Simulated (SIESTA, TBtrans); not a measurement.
# 9 atomic layers of Si(001), Si-terminated, between Fe(100) leads (relaxed at zero bias, lead layers held): electron transport, part 3 of 4

Aim: how much does the transmission of 9 atomic layers of Si(001), Si-terminated, between Fe(100) leads (relaxed at zero bias, lead layers held) hang on the level of theory, and what does each level cost? The current runs along the third cell vector; the first and last atoms are layers of the leads.

SIESTA 5.4.2 and TBtrans 5.4.2; PBE, numerical atomic orbitals (DZP), PseudoDojo norm-conserving files converted to PSML; other levels are named step by step (the session's first sound run).

So far. Step 3 (The electrode): SIESTA lists orbital radii in bohr. The longest on the lead's atoms, 6.58 bohr, is 3.48 Å, so two such orbitals overlap up to 6.96 Å; the nearest atoms of layers two apart are 10.11 Å apart. The projectors of the pseudopotentials let the Hamiltonian reach a little farther than the overlap. Step 4 (The junction at zero bias, case PBE, DZP, periodic): This run is periodic; the leads' self-energies come in only at the next step.

**5. Transmission at zero bias, case PBE, DZP, periodic**

This step: PBE, numerical atomic orbitals (DZP), PseudoDojo norm-conserving files converted to PSML; Hamiltonian of the periodic cell between leads' self-energies (TBtrans 5.4.2).

With the Hamiltonian fixed, the transmission follows on an energy grid along the real axis; no further self-consistency is needed.

Contents of TBT.fdf:

```
TS.Voltage 0 eV
TBT.HS DEV.TSHS
%block TBT.k
  12 0 0 0.0
  0 12 0 0.0
  0 0 1 0.0
%endblock TBT.k
%block TBT.Contour.line
  from -1.02 eV to 1.02 eV
  delta 0.04 eV
  method mid-rule
%endblock TBT.Contour.line
TBT.T.Bulk true
TBT.DOS.Gf true
TBT.T.Eig 0
TBT.Elecs.Eta 0.0001 eV
%include DEV.fdf
```

On the command line:

```bash
OMP_NUM_THREADS=1 mpirun -n 4 tbtrans TBT.fdf > periodic.tbt0.out
```

What it wrote:

```text
[set-up: chosen lines alone; mixer, timer, moment and ruler lines and repeats of a warning are left out throughout]
                           *  WELCOME TO TBtrans  *
reinit: Reading from file TBT.fdf
reinit: System Label: DEV
tbt: Number of transport k-points = 74
tbt: Electronic temperature (reference)             =  300.0000 K
tbt: No applied bias
tbt:           >> Electrodes <<
tbt: >> Left
tbt:   Chemical shift                               =    0.000000 eV
tbt:   Electronic temperature                       =  300.000000 K
tbt:   Electrode self-energy imaginary Eta          =  0.1000E-03 eV
tbt: >> Right
tbt:   Chemical shift                               =    0.000000 eV
tbt:   Electronic temperature                       =  300.000000 K
tbt:   Electrode self-energy imaginary Eta          =  0.1000E-03 eV
ts:              >> TBtrans contour <<
 Left principal cell is perfect!
 Right principal cell is perfect!
Region (19): [A]-device
  [ 13 -- 31 ]
  [ 1 -- 12 ]
  [ 13 -- 19 ]
  [ 32 -- 43 ]
  [ 25 -- 31 ]
Region (3): [TRI] device region
tbt: [memory] sum of electrode and sparse: 20.926 MB
tbt: Estimated file size of DEV.TBT_UP.nc: 11.038 MB
[...]
Currents (ensure entire Fermi function window):
Left -> Right, V [V] / I [A]:  0.00000     V /  0.00000     A
Left -> Right, V [V] / P [W]:  0.00000     V /  0.00000     W
[...]
tbt: Estimated file size of DEV.TBT_DN.nc: 11.038 MB
[...]
Currents (ensure entire Fermi function window):
Left -> Right, V [V] / I [A]:  0.00000     V /  0.00000     A
Left -> Right, V [V] / P [W]:  0.00000     V /  0.00000     W
```

It took 19 min on 4 MPI ranks of AMD EPYC 7R13 (Zen 3), shared host; peak memory 0.39 GiB.

This step gave:

```yaml
transmission_of_spin_up: 0.09165
transmission_of_spin_down: 0.1396
open_channels_spin_up: 4.037
open_channels_spin_down: 1.735
conductance: 0.1066 G₀
conductance_per_area: 5.16e13 S/m²
```

Each spin. Table of transmission by energy, zero at the Fermi level:

```csv
energy (eV),up,down
-1.000,0.228,0.320
-0.920,0.255,0.274
-0.840,0.226,0.230
-0.680,0.173,0.151
-0.520,0.148,0.0965
-0.400,0.122,0.0770
-0.240,0.111,0.0504
-0.080,0.103,0.111
0.000,0.0916,0.140
0.080,0.0733,0.0936
0.240,0.0561,0.0307
0.400,0.0725,0.0113
0.520,0.0619,0.0346
0.640,0.0884,0.0529
0.680,0.0746,0.0470
0.840,0.0847,0.0216
1.000,0.109,0.0463
```

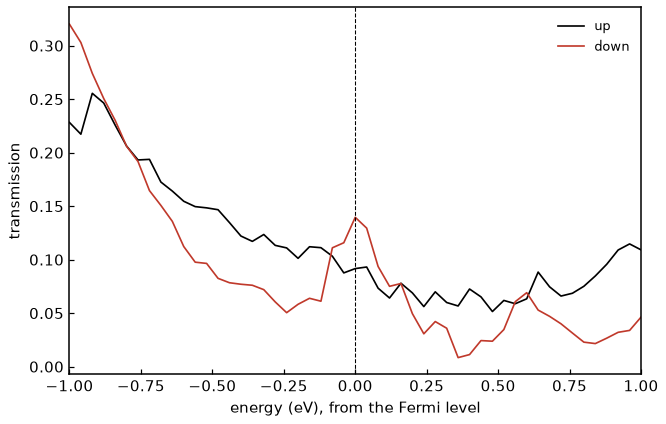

Transmission, plotted against energy.

At the mean Fermi level; k in fractions of b1, b2. Transmission by k, spin up, the first 40 of 74 rows:

| k1 | k2 | weight | t |
| --- | --- | --- | --- |
| -0.4167 | 0 | 0.01389 | 0.07137 |
| -0.3333 | 0 | 0.01389 | 0.09877 |
| -0.25 | 0 | 0.01389 | 0.1424 |
| -0.1667 | 0 | 0.01389 | 0.1348 |
| -0.08333 | 0 | 0.01389 | 0.4487 |
| 0 | 0 | 0.006944 | 0.6559 |
| 0.5 | 0 | 0.006944 | 0.07534 |
| -0.4167 | 0.08333 | 0.01389 | 0.04059 |
| -0.3333 | 0.08333 | 0.01389 | 0.06521 |
| -0.25 | 0.08333 | 0.01389 | 0.0978 |
| -0.1667 | 0.08333 | 0.01389 | 0.3404 |
| -0.08333 | 0.08333 | 0.01389 | 0.4249 |
| 0 | 0.08333 | 0.01389 | 0.4445 |
| 0.08333 | 0.08333 | 0.01389 | 0.4249 |
| 0.1667 | 0.08333 | 0.01389 | 0.3404 |
| 0.25 | 0.08333 | 0.01389 | 0.0978 |
| 0.3333 | 0.08333 | 0.01389 | 0.06521 |
| 0.4167 | 0.08333 | 0.01389 | 0.04059 |
| 0.5 | 0.08333 | 0.01389 | 0.02851 |
| -0.4167 | 0.1667 | 0.01389 | 8.88e-4 |
| -0.3333 | 0.1667 | 0.01389 | 0.004715 |
| -0.25 | 0.1667 | 0.01389 | 0.01962 |
| -0.1667 | 0.1667 | 0.01389 | 0.05362 |
| -0.08333 | 0.1667 | 0.01389 | 0.332 |
| 0 | 0.1667 | 0.01389 | 0.1416 |
| 0.08333 | 0.1667 | 0.01389 | 0.332 |
| 0.1667 | 0.1667 | 0.01389 | 0.05362 |
| 0.25 | 0.1667 | 0.01389 | 0.01962 |
| 0.3333 | 0.1667 | 0.01389 | 0.004715 |
| 0.4167 | 0.1667 | 0.01389 | 8.88e-4 |
| 0.5 | 0.1667 | 0.01389 | 8.09e-4 |
| -0.4167 | 0.25 | 0.01389 | 0.007824 |
| -0.3333 | 0.25 | 0.01389 | 0.005144 |
| -0.25 | 0.25 | 0.01389 | 0.06395 |
| -0.1667 | 0.25 | 0.01389 | 0.01973 |
| -0.08333 | 0.25 | 0.01389 | 0.1157 |
| 0 | 0.25 | 0.01389 | 0.1914 |
| 0.08333 | 0.25 | 0.01389 | 0.1157 |
| 0.1667 | 0.25 | 0.01389 | 0.01973 |
| 0.25 | 0.25 | 0.01389 | 0.06395 |

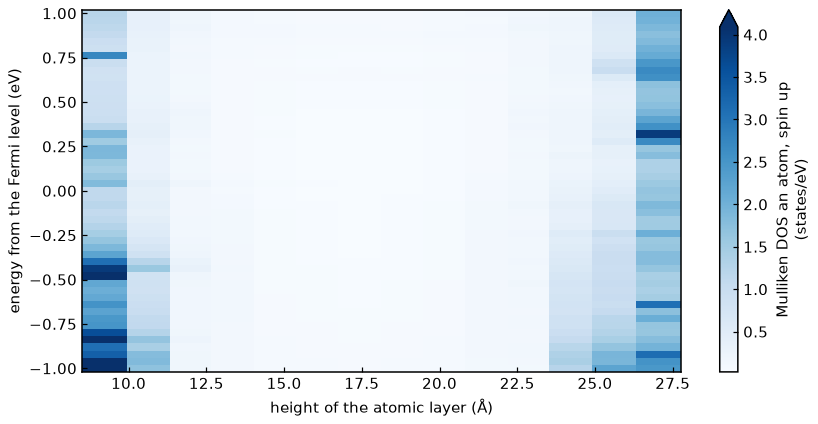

Mulliken DOS an atom, spin up over height of the atomic layer and energy from the Fermi level.

At the mean Fermi level; k in fractions of b1, b2. Transmission by k, spin down, the first 40 of 74 rows:

```csv
k1,k2,weight,t
-0.4167,0,0.01389,0.03119
-0.3333,0,0.01389,0.4478
-0.25,0,0.01389,0.5718
-0.1667,0,0.01389,0.3102
-0.08333,0,0.01389,0.2421
0,0,0.006944,0.142
0.5,0,0.006944,0.1248
-0.4167,0.08333,0.01389,0.01993
-0.3333,0.08333,0.01389,0.05363
-0.25,0.08333,0.01389,0.02169
-0.1667,0.08333,0.01389,0.1857
-0.08333,0.08333,0.01389,0.1722
0,0.08333,0.01389,0.2611
0.08333,0.08333,0.01389,0.1722
0.1667,0.08333,0.01389,0.1857
0.25,0.08333,0.01389,0.02169
0.3333,0.08333,0.01389,0.05363
0.4167,0.08333,0.01389,0.01993
0.5,0.08333,0.01389,0.7992
-0.4167,0.1667,0.01389,0.003143
-0.3333,0.1667,0.01389,9.17e-4
-0.25,0.1667,0.01389,0.2825
-0.1667,0.1667,0.01389,0.1965
-0.08333,0.1667,0.01389,0.3054
0,0.1667,0.01389,0.2768
0.08333,0.1667,0.01389,0.3054
0.1667,0.1667,0.01389,0.1965
0.25,0.1667,0.01389,0.2825
0.3333,0.1667,0.01389,9.17e-4
0.4167,0.1667,0.01389,0.003143
0.5,0.1667,0.01389,0.06056
-0.4167,0.25,0.01389,8.42e-4
-0.3333,0.25,0.01389,2.04e-4
-0.25,0.25,0.01389,0.02839
-0.1667,0.25,0.01389,0.2651
-0.08333,0.25,0.01389,0.4874
0,0.25,0.01389,0.3871
0.08333,0.25,0.01389,0.4874
0.1667,0.25,0.01389,0.2651
0.25,0.25,0.01389,0.02839
```

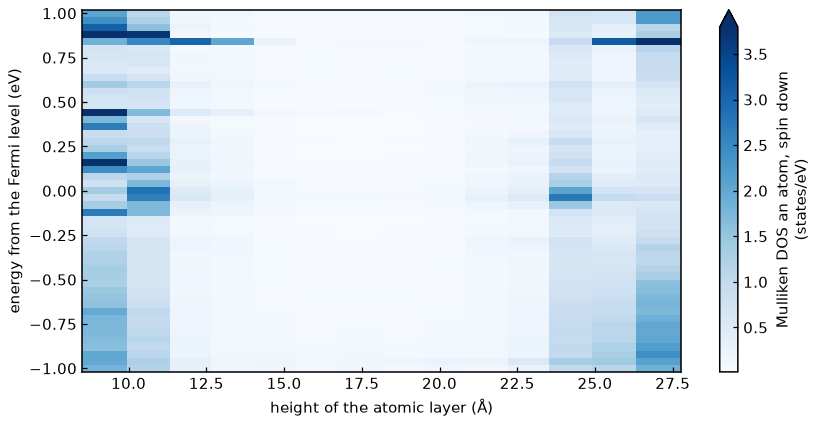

Mulliken DOS an atom, spin down over height of the atomic layer and energy from the Fermi level.

Each spin. Open channels of the lead against energy, zero at the Fermi level:

```
energy (eV)    up  down
     -1.000  5.36  4.30
     -0.880  5.33  5.26
     -0.760  5.01  5.40
     -0.640  4.62  4.96
     -0.520  4.62  4.15
     -0.400  4.62  3.68
     -0.280  4.37  2.77
     -0.160  4.06  2.04
     -0.040  4.15  1.73
      0.000  4.04  1.73
      0.040  3.92  1.73
      0.160  2.96  1.68
      0.280  2.27  1.54
      0.400  1.98  1.73
      0.520  2.08  1.91
      0.640  2.13  2.00
      0.760  2.19  2.36
      0.880  2.27  3.16
      1.000  2.27  3.75
```

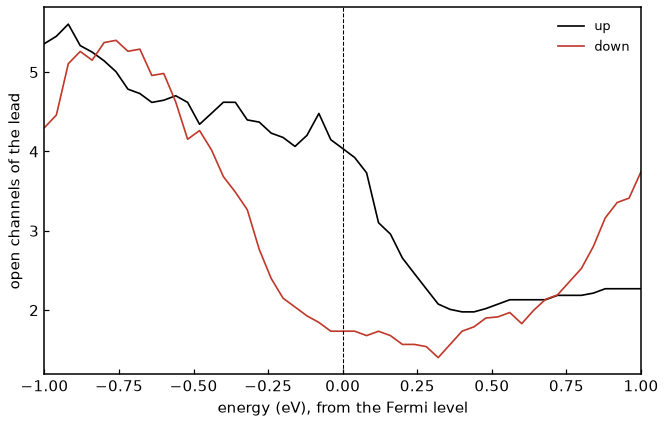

Open channels of the lead against energy.

The density of states has structure finer than the step of the table below, so its rows give means over 0.2 eV, whole bins alone (the curve runs from -1 to 1 eV). Peaks (eV: height): up -0.64: 17.6, -0.48: 20.0, 0.32: 14.5, 0.76: 12.7; down -0.96: 18.4, -0.04: 18.7, 0.44: 16.6, 0.84: 56.4.

Each spin; device region. Density of states against energy, zero at the Fermi level; means over each step; values in states/eV:

```csv
energy (eV),up,down
-0.8,18.5,14.9
-0.6,14.9,12.3
-0.4,15.8,9.56
-0.2,10.3,8.31
0.0,9.15,14.1
0.2,9.51,10.8
0.4,9.87,9.52
0.6,8.58,7.29
0.8,9.86,23.9
```

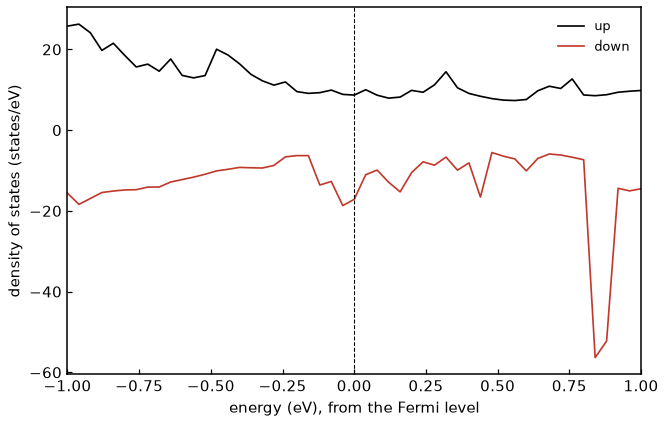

Density of states against energy. Down spins are drawn negative.

The conductance is 0.107 G0. The layers next to the electrodes carry up to 3.0 times the density of states of their neighbours, as a mean over the energy window, which a clean join to the bulk electrodes would not give, so these densities of states aren't the junction's own. In two junctions of this kind that were run again with their own Hamiltonian in the electrode layers, the excess vanished and the conductance moved by 4 and 5 % (one of them with a smaller broadening too); single k-points can move more. By hand: With G0 = 2e²/h = 77.48 µS, G = 0.107 × 77.48 µS = 8.26 µS, a resistance of 121 kΩ a cell. Per area that is a resistance of 0.0194 Ω µm².

**6. The junction at zero bias, case basis SZP**

This step: PBE, numerical atomic orbitals (SZP), PseudoDojo norm-conserving files converted to PSML; periodic run of the junction (SIESTA 5.4.2).

Changed here: basis SZP. A smaller basis is cheaper as a rule and a larger one more complete; the conductance shows what that is worth. The electrode was run again at this level first.

Contents of DEV.fdf:

```
SystemLabel DEV
NumberOfAtoms 43
NumberOfSpecies 2
%block ChemicalSpeciesLabel
  1 26 Fe
  2 14 Si
%endblock ChemicalSpeciesLabel
LatticeConstant 1.0 Ang
%block LatticeVectors
  4.002224 0.000000 0.000000
  0.000000 4.002224 0.000000
  0.000000 0.000000 36.268281
%endblock LatticeVectors
AtomicCoordinatesFormat Ang
%block AtomicCoordinatesAndAtomicSpecies
  0.000000 0.000000 0.707500 1
  2.001112 2.001112 0.707500 1
  2.001112 0.000000 2.122500 1
  0.000000 2.001112 2.122500 1
  0.000000 0.000000 3.537500 1
  2.001112 2.001112 3.537500 1
  2.001112 0.000000 4.952500 1
  0.000000 2.001112 4.952500 1
  0.000000 0.000000 6.367500 1
  2.001112 2.001112 6.367500 1
  2.001112 0.000000 7.782500 1
  0.000000 2.001112 7.782500 1
  0.000000 -0.000000 9.240113 1
  2.001112 2.001112 9.232642 1
  2.001112 0.000000 10.722286 1
  -0.000000 2.001112 10.635114 1
  0.000000 0.000000 11.954110 2
  2.001112 0.000000 13.354221 2
  2.001112 2.001112 14.704532 2
  -0.000000 2.001112 16.067855 2
  0.000000 0.000000 17.426797 2
  2.001112 -0.000000 18.785738 2
  2.001112 2.001112 20.149070 2
  -0.000000 2.001112 21.498312 2
  0.000000 -0.000000 22.897435 2
  2.001112 0.000000 24.214822 1
  0.000000 2.001112 24.123878 1
  -0.000000 0.000000 25.594477 1
  2.001112 2.001112 25.616057 1
  2.001112 0.000000 27.037742 1
  0.000000 2.001112 27.042584 1
  0.000000 0.000000 28.485781 1
  2.001112 2.001112 28.485781 1
  2.001112 0.000000 29.900781 1
  0.000000 2.001112 29.900781 1
  0.000000 0.000000 31.315781 1
  2.001112 2.001112 31.315781 1
  2.001112 0.000000 32.730781 1
  0.000000 2.001112 32.730781 1
  0.000000 0.000000 34.145781 1
  2.001112 2.001112 34.145781 1
  2.001112 0.000000 35.560781 1
  0.000000 2.001112 35.560781 1
%endblock AtomicCoordinatesAndAtomicSpecies
%block DM.InitSpin
  1 2.50
  2 2.50
  3 2.50
  4 2.50
  5 2.50
  6 2.50
  7 2.50
  8 2.50
  9 2.50
  10 2.50
  11 2.50
  12 2.50
  13 2.50
  14 2.50
  15 2.50
  16 2.50
  26 2.50
  27 2.50
  28 2.50
  29 2.50
  30 2.50
  31 2.50
  32 2.50
  33 2.50
  34 2.50
  35 2.50
  36 2.50
  37 2.50
  38 2.50
  39 2.50
  40 2.50
  41 2.50
  42 2.50
  43 2.50
%endblock DM.InitSpin
XC.Functional GGA
XC.Authors PBE
PAO.BasisSize SZP
PAO.EnergyShift 0.01 Ry
PAO.SplitNorm 0.15
Mesh.Cutoff 300 Ry
ElectronicTemperature 300 K
Spin polarized
MaxSCFIterations 200
SCF.MustConverge true
SCF.DM.Tolerance 0.0001
SCF.H.Tolerance 0.001 eV
SCF.Mixer.Method Pulay
SCF.Mixer.Weight 0.05
SCF.Mixer.History 10
WriteMullikenPop 1
%block kgrid.MonkhorstPack
  6 0 0 0.0
  0 6 0 0.0
  0 0 2 0.0
%endblock kgrid.MonkhorstPack
%block TS.Elecs
  Left
  Right
%endblock TS.Elecs
%block TS.Elec.Left
  HS ELEC.TSHS
  DM-init bulk
  chemical-potential Left
  semi-inf-direction -A3
  electrode-position 1
  bulk true
  Eta 0.0001 eV
  Out-of-core true
  tbt.Out-of-core false
%endblock TS.Elec.Left
%block TS.Elec.Right
  HS ELEC.TSHS
  DM-init bulk
  chemical-potential Right
  semi-inf-direction +A3
  electrode-position end -1
  bulk true
  Eta 0.0001 eV
  Out-of-core true
  tbt.Out-of-core false
%endblock TS.Elec.Right
%block TS.ChemPots
  Left
  Right
%endblock TS.ChemPots
%block TS.ChemPot.Left
  mu V/2
  contour.eq
    begin
      C-Left
      T-Left
    end
%endblock TS.ChemPot.Left
%block TS.Contour.C-Left
  part circle
  from -110.0 eV + V/2 to -10 kT + V/2
  points 40
  method g-legendre
%endblock TS.Contour.C-Left
%block TS.Contour.T-Left
  part tail
  from prev to inf
  points 10
  method g-fermi
%endblock TS.Contour.T-Left
%block TS.ChemPot.Right
  mu -V/2
  contour.eq
    begin
      C-Right
      T-Right
    end
%endblock TS.ChemPot.Right
%block TS.Contour.C-Right
  part circle
  from -110.0 eV - V/2 to -10 kT - V/2
  points 40
  method g-legendre
%endblock TS.Contour.C-Right
%block TS.Contour.T-Right
  part tail
  from prev to inf
  points 10
  method g-fermi
%endblock TS.Contour.T-Right
TS.Elecs.Neglect.Principal true
TS.Contours.Eq.Pole 2.5 eV
%block TS.Contours.nEq
  neq
%endblock TS.Contours.nEq
%block TS.Contour.nEq.neq
  part line
  from -|V|/2 - 5 kT to |V|/2 + 5 kT
  delta 0.02 eV
  method mid-rule
%endblock TS.Contour.nEq.neq
Diag.ParallelOverK true
SaveElectrostaticPotential true
DM.UseSaveDM true
SolutionMethod diagon
TS.HS.Save true
```

On the command line:

```bash
OMP_NUM_THREADS=1 mpirun -n 4 siesta DEV.fdf > szp.scf0.out
```

What it wrote:

```text
[...]
initatomlists: Number of atoms, orbitals, and projectors:     43   523   774
siesta: k-grid: Number of k-points = 46
Attempting to read DM from file... Failed...
InitMesh: MESH = 48 x 48 x 384 = 884736
[...]
iscf     Eharris(eV)        E_KS(eV)     FreeEng(eV)     dDmax    Ef(eV) dHmax(eV)
[...]
scf:   69  -116940.367624  -116940.367619  -116940.459801  0.000052 -4.263689  0.001127
   scf:   70  -116940.367655  -116940.367637  -116940.459801  0.000076 -4.263668  0.001054
   scf:   71  -116940.367594  -116940.367615  -116940.459802  0.000058 -4.263693  0.001685
   scf:   72  -116940.367632  -116940.367624  -116940.459802  0.000061 -4.263685  0.000944
[...]
SCF Convergence by DM+H criterion
max |DM_out - DM_in|         :     0.0000612278
max |H_out - H_in|      (eV) :     0.0009436913
SCF cycle converged after 72 iterations
siesta:         Total = -116940.367624
siesta:         Fermi =      -4.263685
Job completed
```

Run time: 11 min. Hardware: 4 MPI ranks; peak memory 1.5 GiB.

This step gave:

- free energy: -116940.4598 eV
- Fermi energy: -4.264 eV
- orbitals: 523

Mulliken moment by element, in μB:

```csv
element,atoms,mean,spread (r.m.s.),least,largest
Fe,34,2.19,0.10,2.09,2.46
Si,9,-0.05,0.09,-0.23,0.02
```

The atoms farthest from the mean of their element:

```
atom        x, y, z (Å)  Mulliken moment (μB)
Fe16  0.00, 2.00, 10.64                  2.46
Fe13   0.00, 0.00, 9.24                  2.45
Fe26  2.00, 0.00, 24.21                  2.45
Fe28  0.00, 0.00, 25.59                  2.42
Si25  0.00, 0.00, 22.90                 -0.23
Si17  0.00, 0.00, 11.95                 -0.22
Fe10   2.00, 2.00, 6.37                  2.09
Fe35  0.00, 2.00, 29.90                  2.09
```

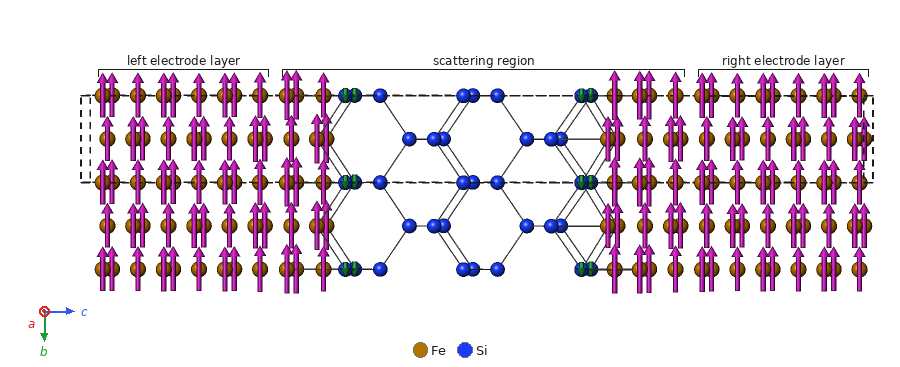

Mulliken moment as arrows, the longest 2.46 μB. Up and down stand for the sign. Arrows give size and sign along the axis of quantisation, drawn up and down the page. Each arrow also spans its atom, so small moments look longer than they are. The two directions have two colours. 1×2×1 cells are drawn. Some periodic images of atoms are drawn too.

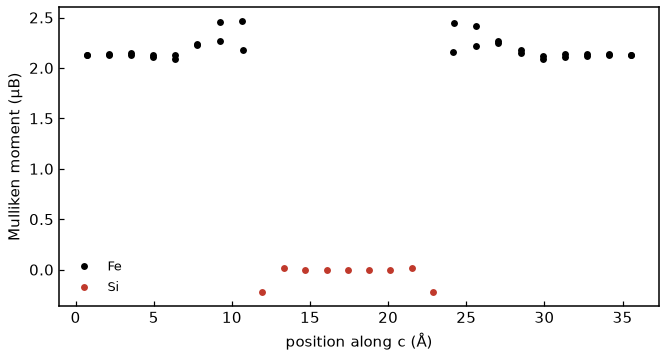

Mulliken moment along the cell.

The largest force on an atom between the electrode layers is 0.56 eV/Å.

(Continued in part 4 of 4.)

[Logs are printed without paths, hosts, clocks, repeated set-up lines and the standing remarks that a program may print on its own settings, such as how far it seeks lower states.]

[Hosts, paths, dates, database ids (printed as entryN), source tags and the programs' standing remarks are cut or masked in the printed files.]

[The hand estimate by Mott's formula is printed only where it lies within 25 % of the full integral.]
